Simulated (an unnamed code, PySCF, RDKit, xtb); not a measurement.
# AlBSiNH3: a search for the lowest isomer, part 3 of 3

Only the formula AlBSiNH3 is given. Aim: find the structure of lowest free energy at 298.15 K, then its properties.

xtb, the unnamed code and PySCF; isolated molecules. The steps go on from the part before.

### 16 Electronic excitations (TD-PBE0/def2-SVPD)

An in-house driver calls PySCF's response routines at TD-PBE0/def2-SVPD; it has no typed input.

The program printed:

```text
coarse grid: 7256 points
cycle   1  E = -612.6315905828  dE =  8.200e-02  |g| = 4.846e-01  |ddm| = 3.534e+00
cycle   2  E = -612.4536950646  dE =  1.779e-01  |g| = 9.518e-01  |ddm| = 1.823e+00
cycle   3  E = -612.6905501814  dE = -2.369e-01  |g| = 4.866e-02  |ddm| = 1.066e+00
cycle   4  E = -612.6913115807  dE = -7.614e-04  |g| = 1.343e-02  |ddm| = 1.914e-01
cycle   5  E = -612.6913883994  dE = -7.682e-05  |g| = 2.642e-03  |ddm| = 5.097e-02
cycle   6  E = -612.6913905451  dE = -2.146e-06  |g| = 5.642e-04  |ddm| = 4.921e-03
final grid: 62136 points
cycle   7  E = -612.7694844937  dE = -6.631e-06  |g| = 5.383e-03  |ddm| = 2.906e-02
cycle   8  E = -612.7694669260  dE =  1.757e-05  |g| = 1.010e-02  |ddm| = 1.616e-02
cycle   9  E = -612.7694916798  dE = -2.475e-05  |g| = 4.804e-04  |ddm| = 1.088e-02
cycle  10  E = -612.7694917505  dE = -7.076e-08  |g| = 8.712e-05  |ddm| = 1.053e-03
cycle  11  E = -612.7694917531  dE = -2.596e-09  |g| = 2.410e-05  |ddm| = 2.114e-04
cycle  12  E = -612.7694917534  dE = -2.369e-10  |g| = 6.160e-06  |ddm| = 7.550e-05
converged SCF energy = -612.7694917534

Static polarisability (au): isotropic 94.771, principal 74.341 96.033 113.941

Singlet excitations
state   eV       nm        f      main configurations
  1   2.6977    459.6   0.00023   H->L 0.98
  2   3.1433    394.4   0.01659   H-1->L 0.97
  3   4.0748    304.3   0.09273   H->L+1 0.80, H-1->L+1 0.17
  4   4.5134    274.7   0.01900   H-1->L+1 0.80, H->L+1 0.14
  5   4.6270    268.0   0.08463   H->L+2 0.90
  6   4.9805    248.9   0.00789   H-2->L 0.93
  7   5.0457    245.7   0.13440   H-1->L+2 0.79
  8   5.1449    241.0   0.02563   H->L+3 0.86

Triplet excitations (Tamm-Dancoff, eV): 1.9365 2.4576 2.7106
```

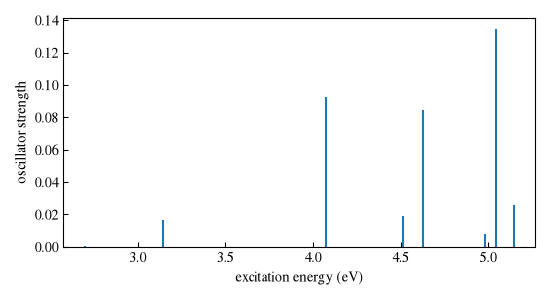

Vertical excitations as sticks.

The roots found:

```tsv
excited state	energy (eV)	strength
1	2.698	0.0002
2	3.143	0.0166
3	4.075	0.0927
4	4.513	0.0190
5	4.627	0.0846
6	4.981	0.0079
7	5.046	0.1344
8	5.145	0.0256
```

### 17 NMR shieldings (GIAO PBE0/pcSseg-1)

An in-house driver calls PySCF's response routines at GIAO PBE0/pcSseg-1; it has no typed input.

The program printed:

```text
coarse grid: 7256 points
cycle   1  E = -612.8847101176  dE =  1.039e-01  |g| = 4.975e-01  |ddm| = 2.401e+00
cycle   2  E = -612.7057643466  dE =  1.789e-01  |g| = 9.687e-01  |ddm| = 1.072e+00
cycle   3  E = -612.9441159356  dE = -2.384e-01  |g| = 5.577e-02  |ddm| = 7.826e-01
cycle   4  E = -612.9449755539  dE = -8.596e-04  |g| = 1.685e-02  |ddm| = 1.056e-01
cycle   5  E = -612.9450521064  dE = -7.655e-05  |g| = 3.331e-03  |ddm| = 2.548e-02
cycle   6  E = -612.9450554323  dE = -3.326e-06  |g| = 7.272e-04  |ddm| = 5.208e-03
final grid: 62136 points
cycle   7  E = -612.9639728815  dE = -9.638e-06  |g| = 5.331e-03  |ddm| = 1.195e-02
cycle   8  E = -612.9639576398  dE =  1.524e-05  |g| = 9.663e-03  |ddm| = 1.109e-02
cycle   9  E = -612.9639796343  dE = -2.199e-05  |g| = 6.771e-04  |ddm| = 7.285e-03
cycle  10  E = -612.9639797364  dE = -1.020e-07  |g| = 1.379e-04  |ddm| = 6.438e-04
cycle  11  E = -612.9639797421  dE = -5.720e-09  |g| = 2.816e-05  |ddm| = 2.042e-04
cycle  12  E = -612.9639797423  dE = -2.294e-10  |g| = 7.348e-06  |ddm| = 4.927e-05
converged SCF energy = -612.9639797423

GIAO shielding tensors (ppm)
atom      isotropic    diamagn.    paramagn.     s11        s22        s33       span
  0 Al     524.771     790.805    -266.034    302.231    584.218    687.862    385.630
  1 B       47.614     193.979    -146.365     -2.554     29.083    116.313    118.867
  2 N      -81.628     327.731    -409.359   -371.741   -170.207    297.064    668.805
  3 Si      49.400     876.608    -827.208   -585.606    130.565    603.239   1188.844
  4 H       24.701      29.405      -4.704     22.303     24.749     27.052      4.749
  5 H       24.870      29.384      -4.514     23.094     24.897     26.620      3.526
  6 H       21.320      28.762      -7.441     14.385     24.023     25.553     11.168
```

Isotropic shieldings (absolute, not shifts):

```tsv
atoms	shielding (ppm)
Al1	524.8
B2	47.6
N3	-81.6
Si4	49.4
H5	24.70
H6	24.87
H7	21.32
```

### 18 The cation at the same geometry (PBE0/def2-TZVPD)

input.yaml

```yaml
crystal:
  periodic: [false, false, false]
  atoms:
    - {symbol: Al, position_ang: [-0.044722, -2.328817, 0.582039]}
    - {symbol: B, position_ang: [-1.419449, 0.318384, 0.120535]}
    - {symbol: N, position_ang: [-0.365821, -0.600144, -0.164555]}
    - {symbol: Si, position_ang: [0.891601, -0.272514, -1.323370]}
    - {symbol: H, position_ang: [-2.255255, 0.032292, 0.930706]}
    - {symbol: H, position_ang: [-1.480024, 1.375187, -0.440925]}
    - {symbol: H, position_ang: [1.551364, -1.686098, -1.019342]}
basis:
  gaussian:
    orbitals: def2-TZVPD
total_charge: 1
magnetization:
  spin_polarized: true
  initial_magnetization: 1
hamiltonian:
  xc: {name: PBE0}
```

Started as:

```
$ dft run input.yaml --threads 2 --pin off --max-ram 4350MiB --events-out events.jsonl --progress --plain --runs-dir runs
```

The program printed, shortened:

```text
Warning: RAYON_NUM_THREADS=2 ignored (pool sized by the plan → 2); use --threads N
[... 2 set-up lines as earlier in the session ...]
[...]
1087 factors; their error is unknown
[...]
mean field -16673.37716798 eV, -612.7353093023 hartree, gradient 4.1e-5 eV, S^2 0.761782; 2 other end points of the search recorded, 0 dependent functions left out
reference -16673.37720176 eV, -612.7353105437 hartree; 21, 20 occupied and 166, 167 virtual orbitals, 1087 factors
Total energy: -16673.37720176 eV, -612.7353105437 hartree
```

It took 6.3 s on 2 threads of Intel Xeon 6975P-C (Granite Rapids), shared host.

Difference from the parent: 8.27 eV.

### 19 The anion at the same geometry (PBE0/def2-TZVPD)

input.yaml

```yaml
crystal:
  periodic: [false, false, false]
  atoms:
    - symbol: Al
      position_ang: [-0.044722, -2.328817, 0.582039]
    - symbol: B
      position_ang: [-1.419449, 0.318384, 0.120535]
    - symbol: "N"
      position_ang: [-0.365821, -0.600144, -0.164555]
    - symbol: Si
      position_ang: [0.891601, -0.272514, -1.323370]
    - symbol: H
      position_ang: [-2.255255, 0.032292, 0.930706]
    - symbol: H
      position_ang: [-1.480024, 1.375187, -0.440925]
    - symbol: H
      position_ang: [1.551364, -1.686098, -1.019342]
basis:
  gaussian:
    orbitals: def2-TZVPD
total_charge: -1
magnetization:
  spin_polarized: true
  initial_magnetization: 1
hamiltonian:
  xc: pbe0
scf:
  lower_state_search: off
```

Started as:

```
$ dft run input.yaml --threads 2 --pin off --max-ram 4350MiB --events-out events.jsonl --progress --plain --runs-dir runs
```

The program printed, shortened:

```text
Warning: RAYON_NUM_THREADS=2 ignored (pool sized by the plan → 2); use --threads N
[... 2 set-up lines as earlier in the session ...]
[...]
1087 factors; their error is unknown
[...]
mean field -16682.64368613 eV, -613.0758475633 hartree, gradient 7.0e-6 eV, S^2 0.761169; 0 other end points of the search recorded, 0 dependent functions left out
reference -16682.64372353 eV, -613.0758489377 hartree; 22, 21 occupied and 165, 166 virtual orbitals, 1087 factors
Total energy: -16682.64372353 eV, -613.0758489377 hartree
Checks for a lower state left out: stability, starts, cluster_reference, orbital_swaps, neighbouring_geometries, increment
```

Wall time 3.3 s (2 threads of Intel Xeon 6975P-C (Granite Rapids), shared host).

Parent less the species with the added electron: 1.00 eV.

### 20 The triplet at the same geometry (PBE0/def2-TZVPD)

input.yaml

```yaml
crystal:
  periodic: [false, false, false]
  atoms:
    - {symbol: Al, position_ang: [-0.044722, -2.328817, 0.582039]}
    - {symbol: B, position_ang: [-1.419449, 0.318384, 0.120535]}
    - {symbol: "N", position_ang: [-0.365821, -0.600144, -0.164555]}
    - {symbol: Si, position_ang: [0.891601, -0.272514, -1.323370]}
    - {symbol: H, position_ang: [-2.255255, 0.032292, 0.930706]}
    - {symbol: H, position_ang: [-1.480024, 1.375187, -0.440925]}
    - {symbol: H, position_ang: [1.551364, -1.686098, -1.019342]}
basis:
  gaussian:
    orbitals: def2-TZVPD
hamiltonian:
  xc: {name: PBE0}
magnetization:
  spin_polarized: true
  initial_magnetization: 2
```

Started as:

```
$ dft run input.yaml --threads 2 --pin off --max-ram 4350MiB --events-out events.jsonl --progress --plain --runs-dir runs
```

The program printed, shortened:

```text
Warning: RAYON_NUM_THREADS=2 ignored (pool sized by the plan → 2); use --threads N
[... 2 set-up lines as earlier in the session ...]
[...]
1087 factors; their error is unknown
[...]
mean field -16679.69298756 eV, -612.9674113910 hartree, gradient 2.9e-5 eV, S^2 2.008844; 4 other end points of the search recorded, 0 dependent functions left out
reference -16679.69302366 eV, -612.9674127174 hartree; 22, 20 occupied and 165, 167 virtual orbitals, 1087 factors
Total energy: -16679.69302366 eV, -612.9674127174 hartree
```

Wall time 7.8 s (2 threads of Intel Xeon 6975P-C (Granite Rapids), shared host).

It lies 1.95 eV above the singlet.

### 21 Stability of the closed-shell solution (PBE0/def2-SVP)

calc.py

```python
from pyscf import gto, dft

molecule = gto.M(
    atom=[
    ('Al', (-0.044722, -2.328817, 0.582039)),
    ('B', (-1.419449, 0.318384, 0.120535)),
    ('N', (-0.365821, -0.600144, -0.164555)),
    ('Si', (0.891601, -0.272514, -1.323370)),
    ('H', (-2.255255, 0.032292, 0.930706)),
    ('H', (-1.480024, 1.375187, -0.440925)),
    ('H', (1.551364, -1.686098, -1.019342)),
],
    spin=0,
    verbose=3,
    max_memory=3100,
    basis='def2-svp',
)

calc0 = dft.RKS(molecule, xc='pbe0')
calc0 = calc0.density_fit(auxbasis='def2-universal-jkfit')
calc0.max_cycle = 100
calc0.grids.level = 3
calc0.kernel()
if not calc0.converged:
    calc0 = calc0.newton().run(calc0.mo_coeff, calc0.mo_occ)

etot = calc0.e_tot
print('E = %.10f Eh' % etot)
mo_i, mo_e, stable_i, stable_e = calc0.stability(internal=True, external=True, return_status=True)
print('stable: internal', stable_i, 'external', stable_e)
```

Started as:

```
$ OMP_NUM_THREADS=2 python calc.py
```

The program printed:

```text
converged SCF energy = -612.761799108471
E = -612.7617991085 Eh
<class 'pyscf.df.df_jk.DFRKS'> wavefunction is stable in the internal stability analysis
<class 'pyscf.df.df_jk.DFRKS'> wavefunction is stable in the real -> complex stability analysis
<class 'pyscf.df.df_jk.DFRKS'> wavefunction is stable in the RHF/RKS -> UHF/UKS stability analysis
stable: internal True external True
```

### 22 Summary of results

What follows sums up all 3 parts.

```
                                                        quantity                                                                                value
                                          lowest structure found                                                   [BH2][N]([Al])[SiH] ‡, singlet, Cs
                                                   next finalist                            [BH][N]1[Al][SiH2]1 ‡, singlet, 12.6 kcal/mol higher in G
                       share at equilibrium, among the finalists                                                                              100.0 %
                                                          funnel  64 starts, 50 minima at GFN2-xTB, 16 screening runs, 4 rescued, 6 relaxed, 3 ranked
harmonic wavenumbers, lowest and highest (B3LYP-D3(BJ)/6-311G**)                                                                    127 and 2594 cm⁻¹
                             rotational constants, same geometry                                                         0.2188, 0.1365, 0.08407 cm⁻¹
                                 dipole moment (PBE0/def2-TZVPD)                                                                               0.57 D
                                   HOMO energy (PBE0/def2-TZVPD)                                                                             -6.45 eV
                                   LUMO energy (PBE0/def2-TZVPD)                                                                             -2.58 eV
                                 HOMO–LUMO gap (PBE0/def2-TZVPD)                                                                              3.86 eV
                           lowest excitation (TD-PBE0/def2-SVPD)                                                                  2.70 eV (f = 0.000)
                    strongest of the states computed, same level                                                                  5.05 eV (f = 0.134)
             lowest triplet excitation, same level, Tamm-Dancoff                                                                              1.94 eV
                                      vertical ionisation energy                                                                              8.27 eV
                                      vertical electron affinity                                                                              1.00 eV
                                   vertical triplet less singlet                                                                             +1.95 eV
```

The search ends on `[BH2][N]([Al])[SiH]` ‡. It came from a random start; the drawn patterns missed it. Among the finalists first place is clear (12.6 kcal/mol); structures outside the list aren't covered. B3LYP-D3(BJ)/6-311G**, HF/def2-TZVP and MP2/def2-TZVP already put its bonding pattern lowest among the structures in one piece. A large T1 diagnostic among the finalists warns that one reference determinant may not suffice. It concerns: the finalist [B]1[NH][Al][SiH2]1 ‡ (singlet). Lowest found is not proven lowest: the search is finite, and each finalist counts with one conformer. Patterns outside the rules of the enumeration were met only by chance. The lowest isomer need not be the one that is made and kept in a bottle, which depends on barriers.

‡ marks the bonded skeleton alone, with all bonds drawn single: no Lewis structure was assigned that passes a check against the bond lengths.
